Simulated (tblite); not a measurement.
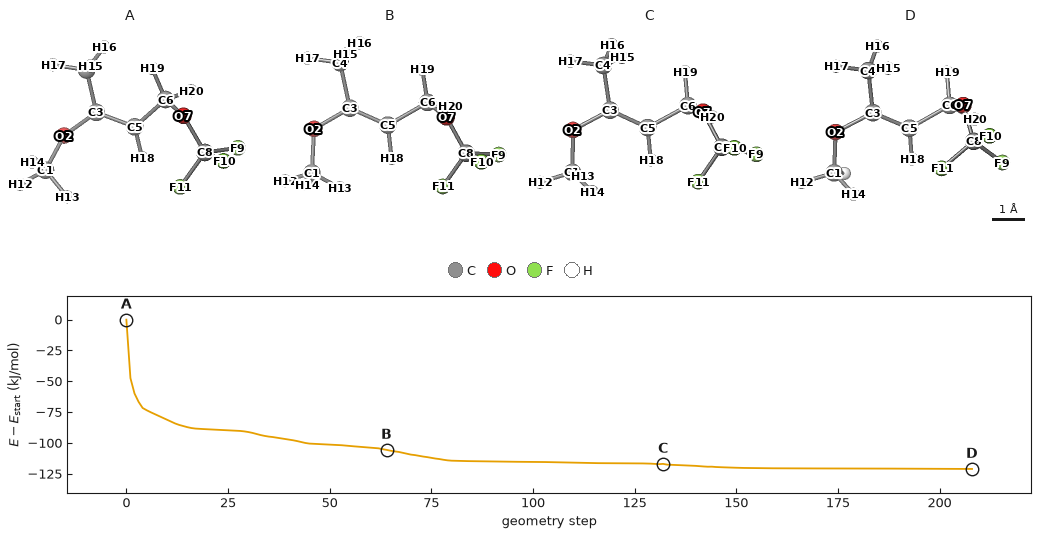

Frames of a relaxation of C6H9F3O2, marked on the history of the run. Style: ball-and-stick. Shown at a tilt.

Computed with GFN2-xTB geometry optimisation, gas phase in tblite. 

Describe the path.

After 208 geometry steps the energy has fallen by 121.0 kJ/mol. H14 moves most after the best rigid fit: 1.82 Å. Largest moves by element: H 1.82 Å, F 1.12 Å, O 0.91 Å, C 0.66 Å. Some distances before and after: C6–O7 1.380 → 1.464 Å, C8–F10 1.398 → 1.331 Å, O7–C8 1.371 → 1.310 Å, O2–C3 1.409 → 1.351 Å. Bond angles that change, for instance: F9–C8–F11 112.3° → 104.6°, O2–C3–C4 118.3° → 111.1°, C6–C5–H18 123.2° → 116.1°. Groups turn about O2–C3 by about 70°, C5–C6 by about 45°. From step 0 to 64: H14 moves most (0.87 Å), energy −105.6 kJ/mol. From step 64 to 132: H13 moves most (1.02 Å), energy −11.3 kJ/mol. From step 132 to 208: F11 moves most (0.79 Å), energy −4.11 kJ/mol.

The GFN2-xTB geometry optimisation behind this (20 atoms in its input) needed 1.4 s of wall time on 2 threads of Intel Xeon Platinum 8488C, with a peak memory of 0.18 GiB. The host was shared with other jobs, which can slow a run.
